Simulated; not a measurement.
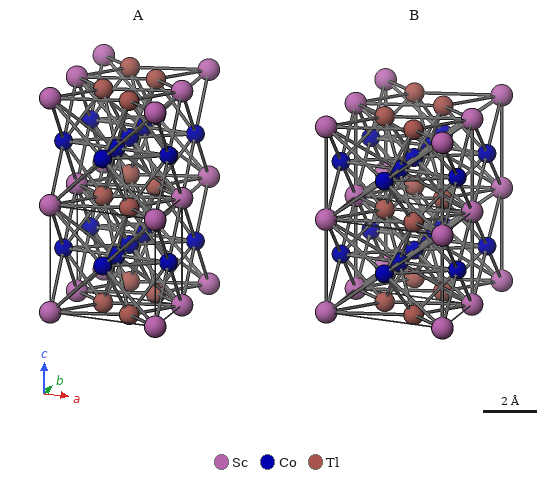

Two geometries of a crystal of ScTl2Co3 (a generated structure, set up in P6/mmm), drawn at one scale. One is the start of a relaxation, the other its converged end. The picture is a ball-and-stick view of the cell of the calculation, repeated 1 × 2 × 2 with one cell outlined, seen slightly off an axis.

These are results of an electronic-structure code, DFT, PAW plane waves, r2SCAN, not measurements. (plane-wave cutoff 500 eV; k-point mesh 4 × 4 × 5; occupations fermi dirac; smearing width 0.042 eV; no spin polarisation; cell and atoms relaxed; at most 40 steps)

### Which geometry has the lower energy?

Structure A is the relaxed one. No atom moves by more than 0.005 Å relative to the cell. Cell: a = b 5.887 → 5.319 Å (−9.7 %), c 3.585 → 4.140 Å (+15.5 %). Volume −5.7 %. Near-neighbour distances that change, for instance: Sc–Sc 3.585 → 4.140 Å, Sc–Tl 3.399 → 3.071 Å, Co–Co 2.944 → 2.659 Å, Co–Tl 2.470 → 2.577 Å. The space group stays P6/mmm (No. 191). After 6 accepted moves (8 points after the start) the energy has fallen by 228 meV per atom. All forces vanish by symmetry, so only the cell relaxes. The pressure goes from 2.04 to 0.00 GPa. The SCF was repeated twice at an unchanged geometry on a basis and grid sized afresh for the cell, which shifted the energy by 0.4 meV per atom at most.

Time and hardware: the run behind this (6 atoms in its input) needed 1.9 min of wall time on one thread of Arm Neoverse V2. Launch command: `dft run input.yaml --threads 1 --pin off --max-ram 2560MiB --backend cpu --events-out ev --progress --plain --runs-dir out`. The host was shared, and the program was a development build.
